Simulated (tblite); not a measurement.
**C2H4N2O (SMILES [H]/N=C1\OC1N) at GFN2-xTB**

What is the vertical singlet–triplet gap of C2H4N2O at GFN2-xTB? The job is set up through an ASE script.

The results are computed with tblite 0.8.0.

23 further runs of the same task are left out: 23 set aside as unsound or not needed.

## Step 1: The structure to begin with

C2H4N2O has 9 atoms, charge 0, and is taken as a singlet. As SMILES, `[H]/N=C1\OC1N`. Geometry: relaxed at GFN2-xTB. This is one conformer, not always the lowest.

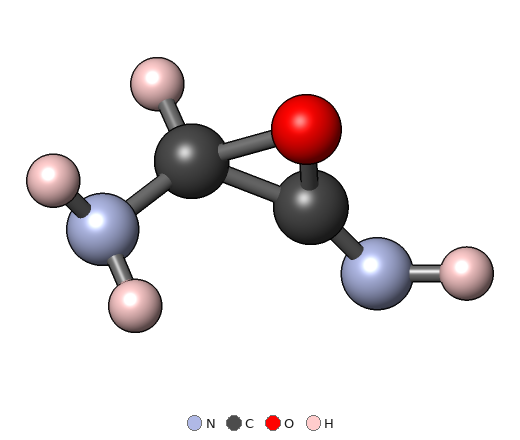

Viewed from a chosen angle; nitrogen light blue, carbon dark grey, oxygen red, hydrogen pink.

## Step 2: Energy and forces at GFN2-xTB

The input, script.py:

```python
"""GFN2-xTB energy and gradient with ASE"""
import json
import numpy as np
from ase import Atoms
from tblite.ase import TBLite
from ase.units import kJ, mol as mol_
from ase.units import Debye

system = Atoms(
    symbols=["N", "C", "O", "C", "N", "H", "H", "H", "H"],
    positions=[
        [0.760170, 1.927010, -0.042510],
        [0.408540, 0.787160, -0.354840],
        [-0.203200, 0.045240, -1.282220],
        [0.301880, -0.608310, -0.031210],
        [-0.606390, -1.108720, 0.897570],
        [0.549400, 2.656630, -0.718510],
        [1.136210, -1.267700, -0.242800],
        [-1.023130, -1.988020, 0.617860],
        [-1.323470, -0.443300, 1.156670],
    ],
)
start = system.get_positions()

system.calc = TBLite(method="GFN2-xTB", charge=0, accuracy=0.1, spin_polarization=1.0)
print(f"Potential energy: {system.get_potential_energy() / (kJ / mol_):.6f} kJ/mol")
print(f"Dipole: {np.linalg.norm(system.get_dipole_moment()) / Debye:.4f} D")
for a, q in zip(system, system.get_charges()):
    print(f"{a.symbol}{a.index + 1} {q:+.4f}")
print("Forces (eV/angstrom):")
for a, F in zip(system, system.get_forces()):
    print(f"{a.symbol:<2} {F[0]:11.6f} {F[1]:11.6f} {F[2]:11.6f}")
json.dump(dict(energy=system.get_potential_energy(), forces=system.get_forces().tolist(), dipole=system.get_dipole_moment().tolist(), charges=system.get_charges().tolist(),
               symbols=system.get_chemical_symbols(), start=start.tolist(), final=system.positions.tolist()), open("results.json", "w"))
```

Command:

```
$ python script.py
```

The log of the run:

```text
------------------------------------------------------------
  cycle        total energy    energy error   density error
------------------------------------------------------------
      1     -15.98467205516  -1.6170882E+01   1.6655232E-01
      2     -16.14012397844  -1.5545192E-01   7.0157341E-02
      3     -16.16071049716  -2.0586519E-02   4.0977332E-02
      4     -16.16839615533  -7.6856582E-03   1.1086319E-02
      5     -16.16866134473  -2.6518940E-04   4.2922448E-03
      6     -16.16869635720  -3.5012475E-05   1.3037588E-03
      7     -16.16870496175  -8.6045440E-06   5.3770940E-04
      8     -16.16870521874  -2.5699216E-07   1.7595368E-04
      9     -16.16870525917  -4.0428674E-08   3.3480080E-05
     10     -16.16870525860   5.6286709E-10   1.2023382E-05
     11     -16.16870526009  -1.4864305E-09   1.8674155E-06
------------------------------------------------------------

 total:                                   0.012 sec
Potential energy: -42450.929820 kJ/mol
Dipole: 1.9567 D
N1 -0.3364
C2 +0.2589
O3 -0.3412
C4 +0.1478
N5 -0.3085
H6 +0.1780
H7 +0.0588
H8 +0.1722
H9 +0.1704
Forces (eV/angstrom):
N     0.002260    0.003793   -0.003293
C    -0.000714   -0.004008   -0.000361
O    -0.000048   -0.003991    0.002948
C     0.005256    0.004003   -0.007435
N     0.002116    0.006029    0.006944
H    -0.001023    0.001817    0.004204
H    -0.001662    0.000319    0.001259
H    -0.005702   -0.007708   -0.002220
H    -0.000484   -0.000254   -0.002045
```

It took 0.45 s on 1 thread of Intel Xeon at 2.50GHz (Skylake/Cascade Lake), shared host.

## Step 3: The triplet

The input, run.py:

```python
import json
import numpy as np
from ase import Atoms
from ase.units import Bohr
from tblite.ase import TBLite
from ase.units import Hartree
from ase.units import Debye

system = Atoms(["N", "C", "O", "C", "N", "H", "H", "H", "H"], positions=Bohr * np.array([
    [1.436513, 3.641521, -0.080332],
    [0.772029, 1.487517, -0.670550],
    [-0.383992, 0.085491, -2.423045],
    [0.570471, -1.149539, -0.058978],
    [-1.145911, -2.095177, 1.696161],
    [1.038216, 5.020303, -1.357787],
    [2.147126, -2.395606, -0.458826],
    [-1.933435, -3.756813, 1.167586],
    [-2.500996, -0.837716, 2.185790],
]))
start = system.get_positions()

system.calc = TBLite(
    method="GFN2-xTB",
    charge=0,
    multiplicity=3,
    accuracy=0.1,
    spin_polarization=1.0,
    verbosity=0,
)
print(f"E: {system.get_potential_energy() / Hartree:.6f} Eh")
print(f"Dipole: {np.linalg.norm(system.get_dipole_moment()) / Debye:.4f} D")
print("Charges:", np.round(system.get_charges(), 4))
print("Forces (eV/angstrom):")
for a, F in zip(system, system.get_forces()):
    print(f"{a.symbol:<2} {F[0]:11.6f} {F[1]:11.6f} {F[2]:11.6f}")
json.dump(dict(energy=system.get_potential_energy(), forces=system.get_forces().tolist(), dipole=system.get_dipole_moment().tolist(), charges=system.get_charges().tolist(),
               symbols=system.get_chemical_symbols(), start=start.tolist(), final=system.positions.tolist()), open("results.json", "w"))
```

Command:

```
$ python run.py
```

The log of the run:

```text
E: -15.987245 Eh
Dipole: 1.9919 D
Charges: [-0.2738  0.1057 -0.3398  0.1761 -0.2882  0.1983  0.0509  0.1856  0.1853]
Forces (eV/angstrom):
N     1.308649    7.080249    0.603818
C    -0.179370   -4.150745    0.698544
O    -1.222641   -2.557074   -1.063192
C    -0.509825   -0.190080   -1.161812
N    -0.053735   -0.005667   -0.138431
H     0.578281    0.110442    0.885760
H     0.043415   -0.229014    0.034118
H     0.117319   -0.166782    0.208777
H    -0.082092    0.108672   -0.067584
```

Run time: 0.43 s. Hardware: 1 thread of Intel Xeon at 2.50GHz (Skylake/Cascade Lake), shared host.

## Step 4: Results

Level: GFN2-xTB.

| quantity | value |
| --- | --- |
| singlet: total energy | -16.16871 Eh |
| singlet: dipole moment | 1.96 D |
| singlet: largest force on an atom | 0.010 eV/Å |
| triplet: total energy | -15.98724 Eh |
| triplet: dipole moment | 1.99 D |
| triplet: largest force on an atom | 7.225 eV/Å |
| vertical energy of the triplet above the singlet | 4.938 eV |

**Reading.** At this shape the triplet lies 4.94 eV (114 kcal/mol) above the singlet.
